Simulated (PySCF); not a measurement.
# C2H6O2Si (SMILES C=C[SiH](O)O): levels of theory compared

Wanted: a comparison of 6 runs (HF/STO-3G, HF/3-21G, wB97X/3-21G, B3LYP/6-31G*, PBE0/def2-SVP, SVWN5/def2-SVPD) of C2H6O2Si. The job is set up through a Python script.

The results are computed with PySCF 2.14.0.

## Step 1: Starting point

The species is C2H6O2Si (11 atoms), meant as a singlet with charge 0. As SMILES, `C=C[SiH](O)O`. Geometry: relaxed at PBE0-D4/def2-TZVP. This is one conformer, not always the lowest.

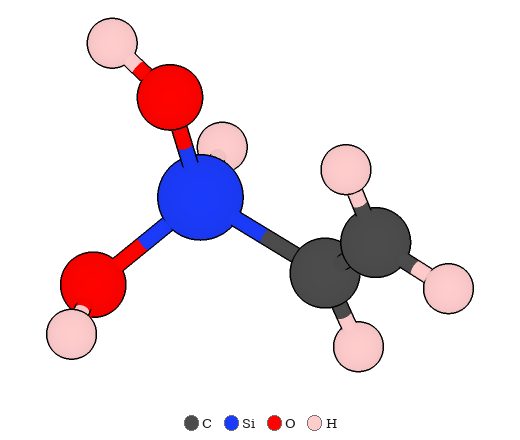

The structure, seen from a chosen angle (carbon dark grey, silicon blue, oxygen red, hydrogen pink).

## Step 2: Energy and gradient at HF/STO-3G (run 1)

calc.py reads:

```python
import pyscf.grad
from pyscf import gto

molecule = gto.M(
    atom='''
C    0.133800   0.759600   1.714500
C   -0.503800  -0.137300   0.965800
Si   0.063000  -0.640100  -0.721500
O    1.383100   0.294100  -1.021800
O   -1.126100  -0.452200  -1.842400
H   -0.220800   1.047400   2.700600
H    1.041400   1.242200   1.365000
H   -1.408700  -0.593600   1.365700
H    0.398700  -2.080100  -0.827700
H    1.880500   0.108600  -1.819000
H   -1.575900   0.394600  -1.858500
''',
    charge=0,
    max_memory=1860,
    verbose=4,
    basis='sto-3g',
)

hf = molecule.RHF()
hf.conv_tol = 1e-10
hf.kernel()
if not hf.converged:
    hf = hf.newton().run(hf.mo_coeff, hf.mo_occ)

energy = hf.e_tot
print('E = %.10f Eh' % energy)
grad = hf.Gradients().kernel()
hf.analyze()
```

On the command line:

```bash
$ OMP_NUM_THREADS=1 python calc.py
```

The program printed:

```text
PySCF version 2.14.0

[... 79 lines left out ...]
Total Energy =                        -511.578410073837915
[... 9 lines left out ...]
MO #3   energy= -20.1711684934577  occ= 2
[... 7 lines left out ...]
MO #11  energy= -1.22548389207294  occ= 2
[... 7 lines left out ...]
MO #19  energy= -0.445703692954428 occ= 2
[... 7 lines left out ...]
MO #27  energy= 0.517043753583283  occ= 0
[... 7 lines left out ...]
MO #35  energy= 1.017238086925     occ= 0
[... 49 lines left out ...]
Dipole moment(X, Y, Z, Debye):  0.03629,  0.26620, -0.07757
```

It took 5.4 s on 1 thread of Intel Xeon at 2.50GHz (Skylake/Cascade Lake), shared host; peak memory 0.12 GiB.

## Step 3: Energy and gradient at HF/3-21G (run 2)

job.py reads:

```python
# C=C[SiH](O)O
import pyscf.grad
from pyscf import gto

mol = gto.Mole()
mol.atom = '''
C        0.133800       0.759600       1.714500
C       -0.503800      -0.137300       0.965800
Si       0.063000      -0.640100      -0.721500
O        1.383100       0.294100      -1.021800
O       -1.126100      -0.452200      -1.842400
H       -0.220800       1.047400       2.700600
H        1.041400       1.242200       1.365000
H       -1.408700      -0.593600       1.365700
H        0.398700      -2.080100      -0.827700
H        1.880500       0.108600      -1.819000
H       -1.575900       0.394600      -1.858500
'''
mol.spin = 0
mol.max_memory = 1860
mol.basis = '3-21g'
mol.verbose = 3
mol.build()

calc0 = mol.RHF()
calc0.conv_tol = 1e-10
calc0.kernel()
if not calc0.converged:
    calc0 = calc0.newton().run(calc0.mo_coeff, calc0.mo_occ)

energy = calc0.e_tot
print('E(%s) = %.9f' % ('HF', energy))
grad = calc0.Gradients().kernel()
calc0.analyze()
```

On the command line:

```bash
$ OMP_NUM_THREADS=1 python job.py
```

The program printed:

```text
converged SCF energy = -515.166441539853
[... 15 lines left out ...]
MO #6   energy= -6.15456279110145  occ= 2
[... 10 lines left out ...]
MO #17  energy= -0.593827437815082 occ= 2
[... 10 lines left out ...]
MO #28  energy= 0.274960385760164  occ= 0
[... 10 lines left out ...]
MO #39  energy= 0.707331353605516  occ= 0
[... 10 lines left out ...]
MO #50  energy= 1.39220355604641   occ= 0
[... 10 lines left out ...]
MO #61  energy= 3.30742679773263   occ= 0
[... 12 lines left out ...]
Dipole moment(X, Y, Z, Debye):  0.10648,  1.16011,  0.13082
```

Run time: 5.7 s. Hardware: 1 thread of Intel Xeon at 2.50GHz (Skylake/Cascade Lake), shared host; peak memory 0.13 GiB.

## Step 4: Energy and forces at wB97X/3-21G (run 3)

job.py reads:

```python
from pyscf import gto, dft

mol = gto.M(
    atom=[
    ('C', (0.133800, 0.759600, 1.714500)),
    ('C', (-0.503800, -0.137300, 0.965800)),
    ('Si', (0.063000, -0.640100, -0.721500)),
    ('O', (1.383100, 0.294100, -1.021800)),
    ('O', (-1.126100, -0.452200, -1.842400)),
    ('H', (-0.220800, 1.047400, 2.700600)),
    ('H', (1.041400, 1.242200, 1.365000)),
    ('H', (-1.408700, -0.593600, 1.365700)),
    ('H', (0.398700, -2.080100, -0.827700)),
    ('H', (1.880500, 0.108600, -1.819000)),
    ('H', (-1.575900, 0.394600, -1.858500)),
],
    verbose=3,
    max_memory=1860,
    spin=0,
    basis='3-21g',
)

myscf = dft.RKS(mol, xc='wb97x')
myscf.grids.level = 5
myscf.conv_tol = 1e-10
myscf.kernel()
if not myscf.converged:
    myscf = myscf.newton().run(myscf.mo_coeff, myscf.mo_occ)

e_tot = myscf.e_tot
print('Final energy', e_tot)
grad = myscf.nuc_grad_method().kernel()
dip = myscf.dip_moment()
pop, q = myscf.mulliken_pop()
```

On the command line:

```bash
$ OMP_NUM_THREADS=1 python job.py
```

The program printed:

```text
converged SCF energy = -516.94023932303
Final energy -516.9402393230296
[... 8 lines left out ...]
Dipole moment(X, Y, Z, Debye):  0.04773,  1.15632, -0.10720
[... 73 lines left out ...]
charge of   10H =      0.38689
```

Wall time 50 s (1 thread of Intel Xeon at 2.50GHz (Skylake/Cascade Lake), shared host); peak memory 0.62 GiB.

Runs 4 to 5 aren't shown in full; the table further down has their settings and results.

## Step 5: Energy and gradient at SVWN5/def2-SVPD (run 6)

input.xyz reads:

```xyz
11
C2H6O2Si
C      0.133800     0.759600     1.714500
C     -0.503800    -0.137300     0.965800
Si     0.063000    -0.640100    -0.721500
O      1.383100     0.294100    -1.021800
O     -1.126100    -0.452200    -1.842400
H     -0.220800     1.047400     2.700600
H      1.041400     1.242200     1.365000
H     -1.408700    -0.593600     1.365700
H      0.398700    -2.080100    -0.827700
H      1.880500     0.108600    -1.819000
H     -1.575900     0.394600    -1.858500
```

input.py reads:

```python
from pyscf import gto, dft

molecule = gto.Mole()
molecule.atom = 'input.xyz'
molecule.max_memory = 1860
molecule.verbose = 3
molecule.basis = 'def2-svpd'
molecule.build()

myscf = dft.RKS(molecule)
myscf.xc = 'svwn'
myscf.grids.level = 5
myscf.conv_tol = 1e-10
myscf.kernel()
if not myscf.converged:
    myscf = myscf.newton().run(myscf.mo_coeff, myscf.mo_occ)

e_final = myscf.e_tot
print('E(%s) = %.9f' % ('SVWN5', e_final))
grad = myscf.nuc_grad_method().kernel()
myscf.analyze()
```

On the command line:

```bash
$ OMP_NUM_THREADS=1 python input.py
```

The program printed:

```text
converged SCF energy = -516.617803142871
[... 32 lines left out ...]
MO #23  energy= -0.266380415382163 occ= 2
[... 26 lines left out ...]
MO #50  energy= 0.250675447539401  occ= 0
[... 26 lines left out ...]
MO #77  energy= 0.496344799537938  occ= 0
[... 26 lines left out ...]
MO #104 energy= 0.988763884345492  occ= 0
[... 26 lines left out ...]
MO #131 energy= 1.88341671145183   occ= 0
[... 26 lines left out ...]
MO #158 energy= 3.78656039490581   occ= 0
[... 12 lines left out ...]
Dipole moment(X, Y, Z, Debye):  0.01081,  0.88544,  0.03326
```

It took 2.1 min on 1 thread of Intel Xeon at 2.50GHz (Skylake/Cascade Lake), shared host; peak memory 1.2 GiB.

## Step 6: All runs side by side

```csv
run,level,integration grid,energy (Eh),dipole moment (D),HOMO energy (eV),LUMO energy (eV),wall time
1,HF/STO-3G,–,-511.578410,0.28,-8.65,8.33,5.4 s
2,HF/3-21G,–,-515.166442,1.17,-10.44,3.96,5.7 s
3,wB97X/3-21G,5,-516.940239,1.16,-10.23,2.36,50 s
4,B3LYP/6-31G* (spherical functions),5,-519.815740,1.08,-7.44,-0.23,77 s
5,PBE0/def2-SVP,5,-519.183018,1.09,-7.94,-0.29,85 s
6,SVWN5/def2-SVPD,5,-516.617803,0.89,-7.14,-1.84,2.1 min
```

## Step 7: Results

| quantity | value |
| --- | --- |
| run 6: total energy | -516.61780 Eh |
| run 6: dipole moment | 0.89 D |
| run 6: HOMO energy | -7.14 eV |
| run 6: LUMO energy | -1.84 eV |
| run 6: HOMO–LUMO gap | 5.30 eV |
| run 6: largest force on an atom | 0.855 eV/Å |

**Reading.** The dipole moment (its size) runs from 0.28 D (HF/STO-3G) to 1.17 D (HF/3-21G). The HOMO–LUMO gap runs from 5.30 eV (SVWN5/def2-SVPD) to 16.99 eV (HF/STO-3G). The two ends differ in method and basis. Totals of different functionals can't be ranked against each other. In run 1 the basis is minimal, so the values are rough. All runs together took 5.8 min, the longest 2.1 min.
